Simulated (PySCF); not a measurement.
**Geometry relaxation, with input and output: CH₅Al (charge −1)**

System: CH₅Al, charge −1, multiplicity 2.
Method: PBE0-D3(BJ)/ma-def2-SVP geometry optimisation, gas phase (PySCF 2.14.0).

The run did not end well.

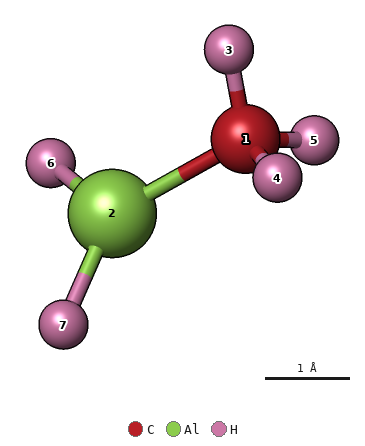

Fig. 1: The structure as given in the input (ball-and-stick view, seen at a tilt; atoms are numbered from 1 in the order of the input). Sticks mark near contacts. Bond lengths as drawn: Al–C 1.96 Å, Al–H 1.59 Å and C–H 1.10 Å.

**What the run reported**

```json
{"quantity": "outcome", "value": "not converged"}
{"quantity": "total energy", "value": "−283.255044 hartree"}
{"quantity": "⟨S²⟩", "value": "0.752"}
{"quantity": "point group", "value": "C1"}
{"quantity": "hardware", "value": "1 CPU thread, shared host"}
{"quantity": "wall time", "value": "54 s"}
{"quantity": "peak memory", "value": "0.45 GiB"}
```

The run did not converge. At least one of its steps failed, so the values that rest on that step are not results.

**Input file**
```
{"job": {"xc": "PBE0", "basis": "ma-def2-SVP", "d3": "d3bj", "grid": 1, "kind": "geom"}, "charge": -1, "multiplicity": 2}
C     -0.037398    -0.004412    -0.903518
Al     0.056427    -0.017353     1.050291
H      0.705671     0.689450    -1.333574
H      0.122763    -0.996224    -1.354798
H     -1.023436     0.360909    -1.241674
H     -0.057163     1.353002     1.856929
H      0.238020    -1.375662     1.864648
```

The first line tells a small driver script what to run in PySCF; the rest is the geometry in Å.

Run as:
```bash
OMP_NUM_THREADS=1 python <driver script> task.json out
```

**Log**
```
step   0  E = -283.24867131  max force = 0.013311
step   1  E = -283.23463475  max force = 0.052802
step   2  E = -283.24602534  max force = 0.022595
step   3  E = -283.24845173  max force = 0.009759
step   4  E = -283.24911719  max force = 0.006932
step   5  E = -283.24916846  max force = 0.011266
step   6  E = -283.24943432  max force = 0.011197
step   7  E = -283.24948082  max force = 0.007982
step   8  E = -283.24937845  max force = 0.009068
step   9  E = -283.24955591  max force = 0.008727
step  10  E = -283.24962121  max force = 0.008891
step  11  E = -283.24969474  max force = 0.007448
step  12  E = -283.24971010  max force = 0.005265
step  13  E = -283.24975162  max force = 0.005705
step  14  E = -283.24976685  max force = 0.005637
step  15  E = -283.24979780  max force = 0.004814
step  16  E = -283.24984608  max force = 0.002747
step  17  E = -283.24987307  max force = 0.001745
step  18  E = -283.24988159  max force = 0.001379
step  19  E = -283.24988466  max force = 0.001313
step  20  E = -283.24988952  max force = 0.001321
step  21  E = -283.24989671  max force = 0.001173
step  22  E = -283.24990427  max force = 0.001523
step  23  E = -283.24990851  max force = 0.001440
step  24  E = -283.24991070  max force = 0.001323
step  25  E = -283.24991328  max force = 0.001260
step  26  E = -283.24991822  max force = 0.001042
step  27  E = -283.24992546  max force = 0.000714
step  28  E = -283.24993149  max force = 0.000704
step  29  E = -283.24993366  max force = 0.000816
step  30  E = -283.24993409  max force = 0.000862
step  31  E = -283.24993435  max force = 0.000850
step  32  E = -283.24993504  max force = 0.000787
step  33  E = -283.24993647  max force = 0.000683
step  34  E = -283.24993832  max force = 0.000718
step  35  E = -283.24994029  max force = 0.000787
step  36  E = -283.24994112  max force = 0.000838
step  37  E = -283.24994155  max force = 0.000866
step  38  E = -283.24994219  max force = 0.000900
step  39  E = -283.24994414  max force = 0.001021
step  40  E = -283.24995323  max force = 0.001634
step  41  E = -283.24999894  max force = 0.004816
step  42  E = -283.25053641  max force = 0.006415
step  43  E = -283.25112603  max force = 0.022736
step  44  E = -283.25332397  max force = 0.015259
step  45  E = -283.25504365  max force = 0.009776
optimisation not converged
```

**Trajectory as extended XYZ (Å, eV, eV/Å), 14 of the 46 frames kept, from step=0 to step=45**
```
7
Properties=species:S:1:pos:R:3:forces:R:3 step=0 energy=-7707.58893
C    -0.0374   -0.0044   -0.9035   -0.1408   0.2610  -0.6845
Al    0.0564   -0.0174    1.0503    0.0710  -0.0708   0.6073
H     0.7057    0.6895   -1.3336    0.0499  -0.0648  -0.0379
H     0.1228   -0.9962   -1.3548    0.0252  -0.0623  -0.0203
H    -1.0234    0.3609   -1.2417   -0.0012  -0.0722  -0.0480
H    -0.0572    1.3530    1.8569   -0.0343   0.2825   0.0906
H     0.2380   -1.3757    1.8646    0.0303  -0.2733   0.0928
7
Properties=species:S:1:pos:R:3:forces:R:3 step=3 energy=-7707.58296
C    -0.0326    0.0208   -0.9213   -0.1014  -0.0267   0.2449
Al    0.0544   -0.0230    1.0547    0.0806  -0.3105   0.2033
H     0.7079    0.7002   -1.3444    0.2217   0.2400  -0.2382
H     0.1231   -0.9757   -1.3338    0.0975  -0.4016  -0.2568
H    -1.0315    0.3514   -1.2106   -0.2880   0.1657  -0.2770
H    -0.0534    1.3361    1.8388   -0.0393   0.5018   0.2869
H     0.2369   -1.3999    1.8548    0.0290  -0.1687   0.0369
7
Properties=species:S:1:pos:R:3:forces:R:3 step=7 energy=-7707.61096
C    -0.0423    0.0232   -0.9246   -0.2852  -0.2614  -0.0463
Al    0.0534   -0.0256    1.0598    0.0221  -0.1146   0.4104
H     0.7045    0.7003   -1.3524    0.1408   0.1369  -0.1735
H     0.1160   -0.9887   -1.3418    0.0124   0.0920  -0.0483
H    -1.0460    0.3616   -1.2367    0.0950   0.0095  -0.1113
H    -0.0251    1.3605    1.8713    0.0041   0.1030   0.0489
H     0.2445   -1.4215    1.8625    0.0108   0.0346  -0.0800
7
Properties=species:S:1:pos:R:3:forces:R:3 step=10 energy=-7707.61478
C    -0.0479    0.0196   -0.9243   -0.1019  -0.2689  -0.1550
Al    0.0538   -0.0254    1.0631    0.0035  -0.0206   0.4572
H     0.7010    0.6987   -1.3565    0.0797   0.0352  -0.1016
H     0.1120   -0.9952   -1.3470   -0.0175   0.2310   0.0250
H    -1.0435    0.3657   -1.2478    0.0151  -0.0085  -0.0901
H    -0.0167    1.3706    1.8849    0.0132  -0.0324  -0.0411
H     0.2462   -1.4241    1.8659    0.0078   0.0642  -0.0944
7
Properties=species:S:1:pos:R:3:forces:R:3 step=14 energy=-7707.61875
C    -0.0498    0.0158   -0.9285    0.0156   0.0432   0.0645
Al    0.0550   -0.0260    1.0720   -0.0136   0.0342   0.2899
H     0.6965    0.6996   -1.3663    0.0418  -0.0540  -0.0415
H     0.1071   -0.9934   -1.3451    0.0190   0.0098  -0.0755
H    -1.0407    0.3677   -1.2506   -0.0931  -0.0099  -0.1003
H    -0.0082    1.3755    1.8939    0.0186  -0.0844  -0.0635
H     0.2452   -1.4297    1.8634    0.0118   0.0610  -0.0736
7
Properties=species:S:1:pos:R:3:forces:R:3 step=17 energy=-7707.62164
C    -0.0542    0.0199   -0.9248    0.0193   0.0471   0.0177
Al    0.0605   -0.0275    1.0864   -0.0200   0.0362   0.0492
H     0.6939    0.6983   -1.3772   -0.0377  -0.0897   0.0460
H     0.1088   -0.9917   -1.3400   -0.0267   0.0633  -0.0404
H    -1.0486    0.3697   -1.2547    0.0361  -0.0635  -0.0368
H     0.0014    1.3719    1.8958    0.0146  -0.0180   0.0050
H     0.2470   -1.4341    1.8638    0.0145   0.0247  -0.0408
7
Properties=species:S:1:pos:R:3:forces:R:3 step=21 energy=-7707.62228
C    -0.0538    0.0169   -0.9211   -0.0175  -0.0036   0.0056
Al    0.0620   -0.0263    1.0890   -0.0185   0.0603   0.0182
H     0.6916    0.6923   -1.3743    0.0595  -0.0212   0.0151
H     0.1074   -0.9924   -1.3426   -0.0205   0.0475  -0.0168
H    -1.0427    0.3697   -1.2591   -0.0299  -0.0535  -0.0225
H    -0.0009    1.3718    1.8975    0.0099  -0.0017   0.0092
H     0.2459   -1.4282    1.8646    0.0170  -0.0279  -0.0088
7
Properties=species:S:1:pos:R:3:forces:R:3 step=24 energy=-7707.62266
C    -0.0549    0.0187   -0.9189   -0.0680  -0.0076  -0.0175
Al    0.0625   -0.0266    1.0921   -0.0243   0.0102   0.0200
H     0.6916    0.6912   -1.3743    0.0612  -0.0104   0.0156
H     0.1006   -0.9893   -1.3441    0.0065   0.0178  -0.0079
H    -1.0442    0.3695   -1.2617   -0.0014  -0.0339   0.0090
H     0.0065    1.3721    1.8990    0.0130  -0.0012   0.0156
H     0.2485   -1.4342    1.8672    0.0129   0.0250  -0.0348
7
Properties=species:S:1:pos:R:3:forces:R:3 step=28 energy=-7707.62323
C    -0.0584    0.0208   -0.9177   -0.0113   0.0009  -0.0078
Al    0.0626   -0.0266    1.0945   -0.0362   0.0300  -0.0030
H     0.6987    0.6908   -1.3635   -0.0209  -0.0266   0.0120
H     0.0990   -0.9860   -1.3443    0.0136   0.0024  -0.0003
H    -1.0475    0.3686   -1.2644    0.0276   0.0011   0.0066
H     0.0100    1.3734    1.9027    0.0138  -0.0219   0.0082
H     0.2475   -1.4371    1.8612    0.0134   0.0141  -0.0157
7
Properties=species:S:1:pos:R:3:forces:R:3 step=31 energy=-7707.62330
C    -0.0583    0.0196   -0.9171   -0.0065  -0.0109  -0.0033
Al    0.0625   -0.0259    1.0940   -0.0350   0.0437   0.0009
H     0.6989    0.6894   -1.3607    0.0033  -0.0081  -0.0024
H     0.0997   -0.9865   -1.3451    0.0128  -0.0018   0.0037
H    -1.0455    0.3686   -1.2653   -0.0013   0.0065   0.0003
H     0.0080    1.3737    1.9032    0.0122  -0.0224   0.0038
H     0.2467   -1.4345    1.8602    0.0144  -0.0069  -0.0029
7
Properties=species:S:1:pos:R:3:forces:R:3 step=35 energy=-7707.62346
C    -0.0602    0.0190   -0.9166    0.0062   0.0055   0.0072
Al    0.0600   -0.0231    1.0945   -0.0405  -0.0106   0.0070
H     0.6978    0.6884   -1.3577    0.0233   0.0114  -0.0121
H     0.1022   -0.9861   -1.3446   -0.0075  -0.0073   0.0052
H    -1.0453    0.3712   -1.2668   -0.0094  -0.0115  -0.0039
H     0.0110    1.3744    1.9050    0.0142  -0.0085   0.0079
H     0.2471   -1.4356    1.8582    0.0137   0.0211  -0.0112
7
Properties=species:S:1:pos:R:3:forces:R:3 step=38 energy=-7707.62352
C    -0.0614    0.0203   -0.9166    0.0190   0.0167   0.0097
Al    0.0593   -0.0228    1.0954   -0.0463  -0.0216   0.0015
H     0.6989    0.6893   -1.3564   -0.0054   0.0002  -0.0064
H     0.1019   -0.9849   -1.3440   -0.0090  -0.0090   0.0041
H    -1.0472    0.3716   -1.2671    0.0114  -0.0098  -0.0021
H     0.0143    1.3747    1.9060    0.0162  -0.0108   0.0087
H     0.2476   -1.4376    1.8570    0.0140   0.0344  -0.0154
7
Properties=species:S:1:pos:R:3:forces:R:3 step=42 energy=-7707.63969
C    -0.0737    0.0408   -0.9102    0.1106  -0.0627   0.0508
Al    0.0076   -0.0177    1.1054   -0.3299  -0.0205  -0.0215
H     0.6974    0.7056   -1.3369   -0.0024   0.0303  -0.0394
H     0.0959   -0.9680   -1.3286   -0.0101   0.0066  -0.0036
H    -1.0540    0.3854   -1.2772    0.0042   0.0267   0.0008
H     0.0963    1.3744    1.9215    0.1112   0.0030   0.0082
H     0.2733   -1.4350    1.8347    0.1163   0.0165   0.0047
7
Properties=species:S:1:pos:R:3:forces:R:3 step=45 energy=-7707.76234
C    -0.0948    0.0171   -0.8848   -0.1114  -0.1370  -0.0919
Al   -0.2304   -0.0271    1.1228   -0.3431   0.0530   0.0244
H     0.6906    0.6887   -1.2427    0.5027   0.1818  -0.0707
H     0.0928   -0.9868   -1.3157   -0.0350   0.1028   0.0668
H    -1.0092    0.4092   -1.3465   -0.3047  -0.0545  -0.0587
H     0.1956    1.3381    1.8988    0.0896   0.0979  -0.0147
H     0.3981   -1.3537    1.7767    0.2019  -0.2439   0.1449
```

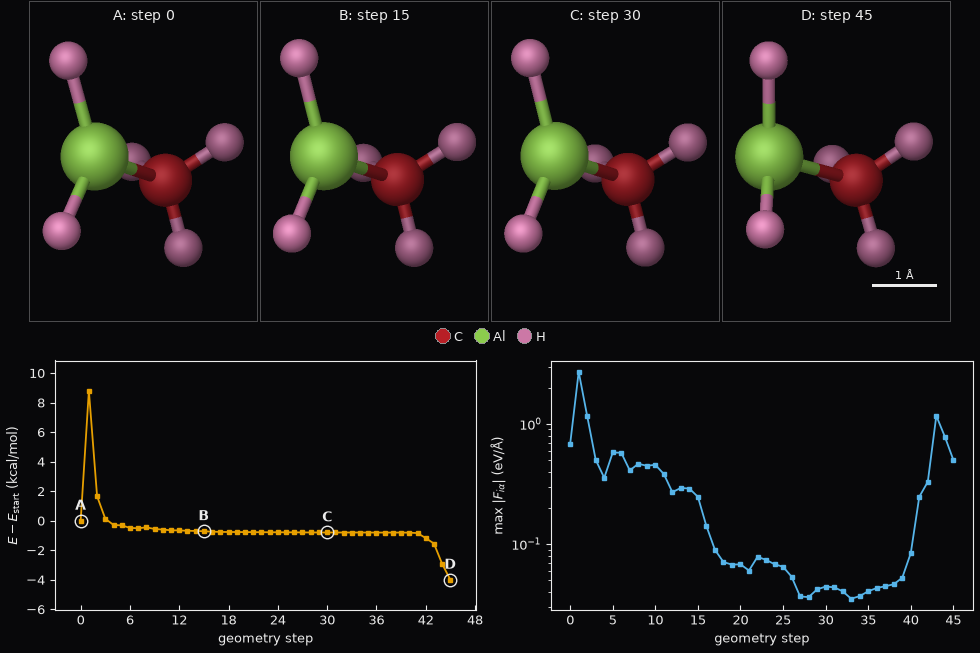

Fig. 2: Frames of the relaxation (ball-and-stick view, seen at a tilt) above the curves, on which the letters mark them (steps are counted from 0).

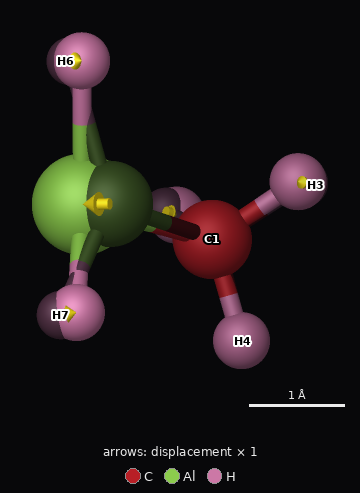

Fig. 3: Start (faint) and end (solid) with the displacements as yellow arrows, at true length (ball-and-stick view, seen at a tilt). The two geometries are laid on each other by the best rigid fit. The relaxation stopped without meeting its thresholds, so the last structure isn't shown to be converged. After 45 geometry steps the energy has fallen by 4.00 kcal/mol. Largest force component: 0.68 eV/Å at the start, 0.5 eV/Å at the end. Al2 moves most after the best rigid fit: 0.33 Å. By element the largest moves are Al 0.33 Å, H 0.17 Å, C 0.04 Å. Among the contacts that change: C1–Al2 1.956 → 2.013 Å, Al2–H6 1.594 → 1.627 Å, Al2–H7 1.594 → 1.607 Å, C1–H3 1.104 → 1.094 Å. Among the angles that change: C1–Al2–H7 121.4° → 113.4°, H6–Al2–H7 118.8° → 113.3°, C1–Al2–H6 119.8° → 116.1°. (Atoms are counted from 1 in the order of the input.)

Hardware: one thread of Intel Xeon at 2.8 GHz. The machine was shared with other jobs.
